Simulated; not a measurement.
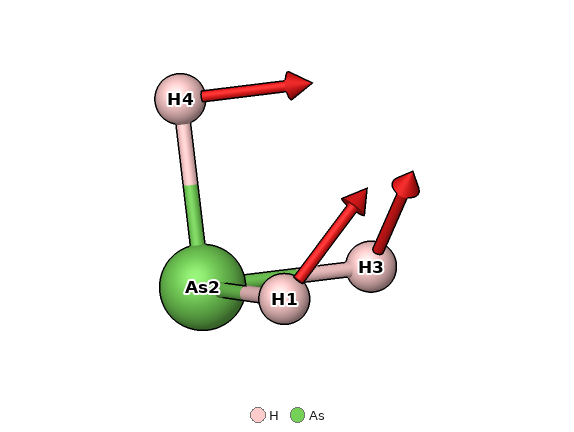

The arrows show one normal mode. Harmonic vibrations computed with RKS PBE0-D4/def2-TZVP at a stationary point of the same level.

What kind of motion is it?

Answer. Mostly H–As–H bending.

At what wavenumber does it lie?

Answer. 921 cm⁻¹; it is mode 1 of 6 counted from the lowest.

Time and hardware: the PBE0-D4/def2-TZVP vibrational analysis behind this (4 atoms in its input) needed 3.6 s (wall time) on 4 threads of Arm Neoverse V2. The host was shared, and the program was a development build.
